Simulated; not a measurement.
Single-point calculation, with input and output: NaGdS$_{2}$ (part 1 of 2)

The run: single-point calculation of NaGdS$_{2}$ (R-3m, 4 atoms in the cell). Method and program: DFT PBE+U, spin-orbit coupling, plane waves, PAW, Ueff = 5 eV on Gd f.

It belongs to a series of runs on one base structure; here: spin-orbit coupling, moments along [1, 1, 1]. Figures and captions count atoms from 1; the log counts them from 0 in places.

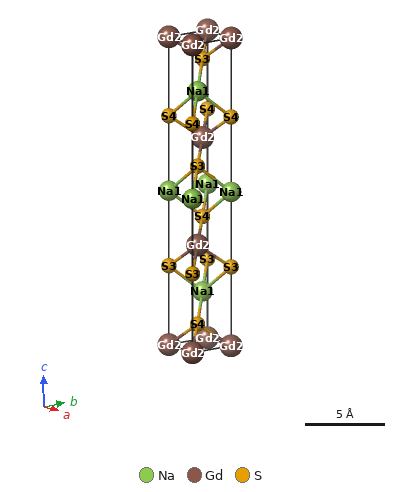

Figure 1. The structure (ball-and-stick view of the cell 3 times as large as that of the calculation, set on its symmetry axes, seen at an oblique angle; atoms are numbered from 1 in the order of the input). An atom can appear more than once, as a periodic image.

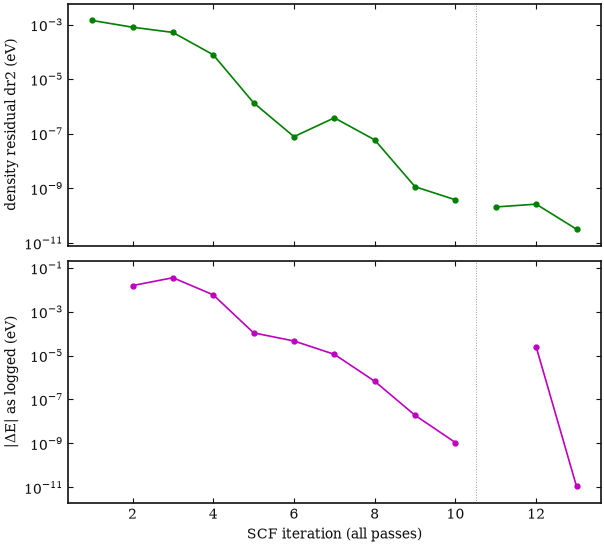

Figure 2. Convergence of the self-consistent field: density residual dr2 and size of the energy change against the SCF iteration. The dotted line parts a first SCF on fewer bands from the closing SCF on all bands, which starts from the first one's density. The passes take 10 and 3 iterations.

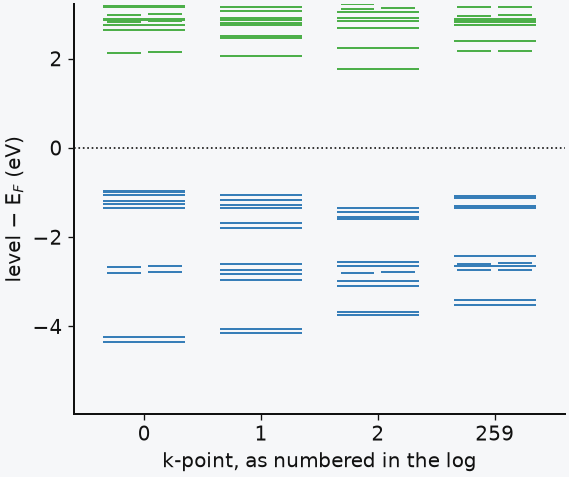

Figure 3. Kohn–Sham levels near the Fermi level (dotted) at the few k-points that the log prints; levels within 0.02 eV of each other stand side by side. Among these points the highest filled and lowest empty levels are 2.73 eV apart; the gap on the full mesh, 1.92 eV, has an edge at a point that isn't printed.

The input and output of the run follow.

Input file:
```yaml
crystal:
  lattice:
    - [2.0089352704, 1.1598593192, 6.6251451144]
    - [-2.0089352704, 1.1598593192, 6.6251451144]
    - [0.0, -2.3197186383, 6.6251451145]
  atoms:
    - { symbol: Na, position: [0.5, 0.5, 0.5] }
    - { symbol: Gd, position: [0.0, 0.0, 0.0], spin: 7.67, spin_axis: [1.0, 1.0, 1.0] }
    - { symbol: S, position: [0.256394057, 0.256394057, 0.256394057] }
    - { symbol: S, position: [0.743605943, 0.743605943, 0.743605943] }
basis:
  ecutwfc: 420
  ecutrho_ratio: 4
kpoints:
  mp_grid: { grid: [8, 8, 8] }
hamiltonian:
  xc: pbe
  hubbard: { sites: [{ species: Gd, l: f, u_eff: 5.0 }] }
scf:
  occupations: { method: gaussian, width: 0.05 }
  lower_state_search: "off"
  convergence: { dr2_threshold: 1.0e-09 }
output:
  forces: true
  stress: true
  eigenvalues: true
  populations: true
  hubbard: { sites: [{ species: Gd, l: f }] }
magnetization:
  noncollinear: true
  spin_orbit: true
checkpoint:
  read: start.run
  write: ck
  compress: false
  write_wavefunctions: false
  write_every: 100000
```

Launch command:
```bash
dft run input.yaml --threads 4 --pin off --max-ram 9216MiB --backend cpu --events-out ev --progress --plain --runs-dir out
```

What the program printed:
```
Warning: output.stress: scf.convergence.dr2_threshold = 1e-9 eV is looser than the 4e-10 eV advised for a printed stress (1e-10 eV for each atom of the cell: 4). What an SCF threshold leaves in a stress goes as its square root, and in the free energy as the threshold itself, and one threshold admits the most on a small cell: of the crystals measured, under no hybrid functional and no lock of the moments, on runs that ended without the residual-converged pass, on stresses that held no estimate of that error, the worst erred by over 100 MPa in a component at 1e-7 eV an atom and by under 5 at 1e-10. Set scf.convergence.dr2_threshold to 4e-10 eV or tighter. The threshold is an SCF's pass mark: one that does not reach it within its budget of iterations ends unconverged, or closes short of it on a stop that the run arms, and scf.convergence.dr2_threshold's page says what that costs each kind of run
Warning: checkpoint.read: spin treatment differs: saved collinear, current noncollinear; the saved charge density seeds this run and the saved magnetisation is carried along the axis that this deck's starting moments share; the saved density holds an absolute magnetisation of 7.2e0 μB; saved orbitals are not carried; the saved PAW projector densities are carried along that axis; the saved DFT+U occupations are carried along that axis
basis.fft_grid_basis auto: the FFT boxes are laid along the combinations [[1, 0, -1], [0, 1, -1], [0, 0, 1]] of the cell's own vectors, 4.018, 4.018 and 7.020 Å long. The dense box has 27×27×48 points. Along the cell's own vectors, as sized, it would have 48×48×48, 3.16 times as many. basis.fft_grid_basis: typed keeps the cell's own vectors: state it where this run's energies or levels are differenced outside the engine with another run's, or held beside a run that keeps those vectors.
Na: projections on atomic orbitals take those of the free atom [He] 2s2 2p6 3s1, of charge +0.00 (hamiltonian.pseudopotentials.projection_atoms); the dataset's partial waves leave at most 1.9e-11 of an orbital's norm unspanned inside its sphere
Gd: projections on atomic orbitals take those of the free atom [Kr 4d10] 4f7 5s2 5p6 5d1 6s2, of charge +0.00 (hamiltonian.pseudopotentials.projection_atoms); the dataset's partial waves leave at most 3.2e-4 of an orbital's norm unspanned inside its sphere
S: projections on atomic orbitals take those of the free atom [Ne] 3s2 3p4, of charge +0.00 (hamiltonian.pseudopotentials.projection_atoms); the dataset's partial waves leave at most 1.5e-11 of an orbital's norm unspanned inside its sphere
band count auto-derived: 52, from the close of a first SCF at 48 (N_el = 39.0; filled up to band 39; 48 by the electrons, moments and atoms)
Engine: dft, aarch64-unknown-linux-gnu
Pseudopotentials: kind: paw_fr
Pseudopotential: Na, paw_fr, valence charge 9, recommended cutoff 420 eV (normal), Na.paw#standard-fr
Pseudopotential: Gd, paw_fr, valence charge 18, recommended cutoff 420 eV (normal), Gd.paw#standard-fr
Pseudopotential: S, paw_fr, valence charge 6, recommended cutoff 420 eV (normal), S.paw#standard-fr
Functional definition: PBE
  parameter kappa = 0.804
  parameter beta = 0.06672455060314922
  exchange = pbe_x(kappa = kappa, mu = beta*pi^2/3)
  correlation = pbe_c(beta = beta)
Crystal: 4 atoms, lattice volume = 92.623 Å³
Basis set: ecut = 420 eV, 1799 PW (Γ), FFT grids on a1−a3, a2−a3, a3, exchange–correlation on 54×54×96 points (8 copies of the dense FFT grid, shifted against one another)
Bands: 48, of which v1, the nominal top of the filled ones, is band 39 counted from 1 (38 counted from 0)
Symmetry: 2 space group operations
Magnetic group: BNS 2.4 (UNI 4), of the structure as read, at distance tolerance 4.5e-5 Å
k-points: 260 of 512
Projection manifold: j_resolved (fully-relativistic pseudo-atomic orbitals)
Non-local potential: Na, projectors of the file, l = 0: 3, l = 1: 4, l = 2: 2
Non-local potential: Gd, projectors of the file, l = 0: 3, l = 1: 4, l = 2: 4, l = 3: 6
Non-local potential: S, projectors of the file, l = 0: 2, l = 1: 4, l = 2: 4
PAW form: soft (Blöchl's): semilocal exchange-correlation on the pseudo side does not see the compensation charge
PAW one-centre angular grid: Na, 110 points (default); XC on 185 of its mesh's 2595 points in the sphere
PAW one-centre angular grid: Gd, 590 points (default); XC on 64 Gauss nodes
PAW one-centre angular grid: S, 110 points (default); XC on 64 Gauss nodes
Initial density: read from a saved state, or passed on in memory by an earlier SCF of this step, an earlier step, the calling program or the single point that the run made first
Starting moments: Σ|m| = 7.67 μB on 1 of 4 sites; this step starts from the density that it was given
Initial wavefunctions: pseudopotential atomic-orbital guess
Functional: x = pbe(κ = 0.804, μ = 0.2195149727645171), c = pbe(β = 0.06672455060314922)
iter 1 solved again at ethr=3.56e-6 eV; its pass at ethr=3.10e-3 eV (dr2=1.39e-3 eV) is discarded
SCF iter   1: F=—  HF=-12640.091637 eV  |F-HF|=—  |Δ(HF+E_count)|=         —  Δρ=3.34e-3  dr2=1.42e-3  dr2_m=6.77e-4  ethr=3.56e-6  |M|=6.98e0 ∫|m|=7.16e0 μB  |m|>n=0.0e0 m-floor=0.0e0 τ_xc=3.3e-16 mc-row=0.0e0  β_m=0.30  ⟨swp⟩=2.9  Hψ=89779  notcnv=0
preconditioner: auto → Resta (q_TF=auto, 2.362 Å⁻¹)  ε∞=4.9  [insulator: Δε(μ)=1.914 eV  Ē_g=9.982 eV  σ=0.050 eV  W_gap=1.00  n_scr=22 (ndim 8)  ℏωp=19.7 eV  f_vac=0.011  D(μ)=0.00/eV (n_scr^D=0)  ε∞_Penn≈4.9]
spin=Noncollinear: Resta preconditioning applied to the charge; magnetization (m_x, m_y, m_z) channels mix plain (no charge-response kernel on spin).
SCF iter   2: F=—  HF=-12640.107044 eV  |F-HF|=—  |Δ(HF+E_count)|=   1.54e-2  Δρ=2.43e-3  dr2=8.03e-4  dr2_m=6.47e-4  ethr=3.56e-6  |M|=6.98e0 ∫|m|=7.15e0 μB  |m|>n=0.0e0 m-floor=0.0e0 τ_xc=6.7e-5 mc-row=0.0e0  β_m=0.51  ⟨swp⟩=3.2  Hψ=30102  notcnv=0  defer=21
SCF iter   3: F=—  HF=-12640.142155 eV  |F-HF|=—  |Δ(HF+E_count)|=   3.51e-2  Δρ=7.60e-4  dr2=5.17e-4  dr2_m=1.57e-4  ethr=2.06e-6  |M|=6.96e0 ∫|m|=7.14e0 μB  |m|>n=0.0e0 m-floor=0.0e0 τ_xc=2.3e-4 mc-row=0.0e0  β_m=0.57  ⟨swp⟩=3.8  Hψ=32620  notcnv=0  defer=57
SCF iter   4: F=—  HF=-12640.147999 eV  |F-HF|=—  |Δ(HF+E_count)|=   5.84e-3  Δρ=6.98e-4  dr2=7.82e-5  dr2_m=1.25e-4  ethr=1.33e-6  |M|=6.95e0 ∫|m|=7.13e0 μB  |m|>n=0.0e0 m-floor=0.0e0 τ_xc=3.1e-4 mc-row=0.0e0  β_m=0.79  ⟨swp⟩=3.5  Hψ=30961  notcnv=0  defer=85
SCF iter   5: F=—  HF=-12640.148107 eV  |F-HF|=—  |Δ(HF+E_count)|=   1.08e-4  Δρ=1.07e-4  dr2=1.36e-6  dr2_m=7.29e-6  ethr=2.01e-7  |M|=6.95e0 ∫|m|=7.12e0 μB  |m|>n=0.0e0 m-floor=0.0e0 τ_xc=3.0e-4 mc-row=0.0e0  β_m=0.77  ⟨swp⟩=2.7  Hψ=20209  notcnv=0  defer=87
SCF iter   6: F=—  HF=-12640.148153 eV  |F-HF|=—  |Δ(HF+E_count)|=   4.62e-5  Δρ=6.25e-5  dr2=7.82e-8  dr2_m=2.46e-6  ethr=3.48e-9  |M|=6.95e0 ∫|m|=7.12e0 μB  |m|>n=0.0e0 m-floor=0.0e0 τ_xc=3.0e-4 mc-row=0.0e0  β_m=0.88  ⟨swp⟩=3.8  Hψ=24835  notcnv=0  defer=92
SCF iter   7: F=—  HF=-12640.148164 eV  |F-HF|=—  |Δ(HF+E_count)|=   1.14e-5  Δρ=2.56e-5  dr2=3.82e-7  dr2_m=1.90e-7  ethr=2.01e-10  |M|=6.95e0 ∫|m|=7.12e0 μB  |m|>n=0.0e0 m-floor=0.0e0 τ_xc=3.2e-4 mc-row=0.0e0  β_m=0.90  ⟨swp⟩=4.8  Hψ=33180  notcnv=0  defer=92
SCF iter   8: F=—  HF=-12640.148165 eV  |F-HF|=—  |Δ(HF+E_count)|=   6.75e-7  Δρ=8.71e-6  dr2=5.95e-8  dr2_m=1.33e-8  ethr=2.01e-10  |M|=6.95e0 ∫|m|=7.12e0 μB  |m|>n=0.0e0 m-floor=0.0e0 τ_xc=3.3e-4 mc-row=0.0e0  β_m=0.90  ⟨swp⟩=3.8  Hψ=27310  notcnv=0  defer=92
SCF iter   9: F=—  HF=-12640.148165 eV  |F-HF|=—  |Δ(HF+E_count)|=   1.90e-8  Δρ=1.66e-6  dr2=1.14e-9  dr2_m=1.09e-9  ethr=1.53e-10  |M|=6.95e0 ∫|m|=7.12e0 μB  |m|>n=0.0e0 m-floor=0.0e0 τ_xc=3.3e-4 mc-row=0.0e0  β_m=0.95  ⟨swp⟩=2.8  Hψ=23520  notcnv=0  defer=92
SCF iter  10: F=-12640.148165 eV  HF=-12640.148165 eV  |F-HF|=6.20e-10  |Δ(HF+E_count)|=   1.09e-9  Δρ=7.20e-7  dr2=3.78e-10  dr2_m=3.84e-11  ethr=2.56e-12  |M|=6.95e0 ∫|m|=7.12e0 μB  |m|>n=0.0e0 m-floor=0.0e0 τ_xc=3.3e-4 mc-row=0.0e0  ⟨swp⟩=9.1  Hψ=59092  notcnv=0
SCF 1, on 48 bands, converged in 10 iterations: F = -12640.148165 eV; the run's SCF on all bands comes behind
  greatest PAW one-centre occupation: 0.999 electrons in one spin orbital (limit 2), on the Na atom at site 0 (counted from 0), in its partial waves of l = 0
The result of the SCF on 48 bands, without a stress, told ahead of the SCF on all bands, whose result is the run's:
SCF converged after 10 iterations
Magnetization: |M| = 6.9496 μB,  M = (+4.0124, +4.0123, +4.0124) μB
Absolute magnetization: 7.1224 μB (∫|m|, with the PAW one-centre terms)
  site 0: m = (-0.0014, -0.0014, -0.0014) μB, |m| = 0.0024 μB  (R = 1.21 Å)
  site 1: m = (+3.9974, +3.9974, +3.9974) μB, |m| = 6.9237 μB  (R = 1.15 Å)
  site 2: m = (-0.0201, -0.0201, -0.0202) μB, |m| = 0.0349 μB  (R = 1.15 Å)
  site 3: m = (-0.0201, -0.0201, -0.0202) μB, |m| = 0.0349 μB  (R = 1.15 Å)
Free energy (F): -12640.148165 eV
Harris-Foulkes:  -12640.148165 eV  (|F-HF|=6.20e-10)
Internal energy: -12640.148165 eV  (E = F + TS)
E sigma→0 (E₀):  -12640.148165 eV
Fermi energy:    7.526881 eV
--- Per-component energies (eV) ---
  E_band       = -295.908367
  E_kinetic    = 740.855619
  E_local      = -4002.785875  (includes V_loc(G=0)·N_el)
  E_nonlocal   = 456.799994
  E_hartree    = 1580.011372
  E_xc         = -469.604167
  E_vxc        = -481.971933  (∫ρ·V_xc dr)
  E_hubbard    = 0.113946  (on-site DFT+U / exact-exchange correction)
  E_vhub       = -17.371732  (the Hubbard potential's part of the band-sum identity)
  E_paw        = -7921.199874  (= ΣΔE_a)
  E_vpaw       = -151.457794  (= ΣTr[D̂ρ^β])
  E_aug_tail   = -0.000023  (compensation charges beyond the density's cutoff)
  E_ewald      = -3024.339156
  E_smearing   = -0.000000  (= −TS)
  E_closure    = 0.000000  (closes the sum)
  Σ components = -12640.148165   (vs F -12640.148165, Δ=0.00e0)
--- Hubbard shell moments (per corrected site; Tr N, ν in electrons; μ in μ_B) ---
  shell 0: Tr N=7.0398  μ_S=(+3.9885, +3.9884, +3.9885)  μ_L=(+0.0159, +0.0159, +0.0162)  μ=(+4.0044, +4.0043, +4.0047)  ν=0.2128 along (+0.577, +0.577, +0.577)
--- Forces (eV/Å), atoms counted from 1 ---
  atom   1  Na     0.00000000     0.00000000     0.00000000
  atom   2  Gd     0.00000000     0.00000000     0.00000000
  atom   3  S     -0.00019924    -0.00012636     0.00431133
  atom   4  S      0.00019924     0.00012636    -0.00431133
  max |Σ_I F_I| component: 0.00e0 eV/Å
--- Band table (eV; the first three rows and the last of 260) ---
```

Timing: the PBE+U single point with spin-orbit coupling behind this (4 atoms in its input) took 4.6 min of wall time on 4 threads of Arm Neoverse V1, with a peak memory of 3.5 GiB. The host was shared, and the program was a development build.
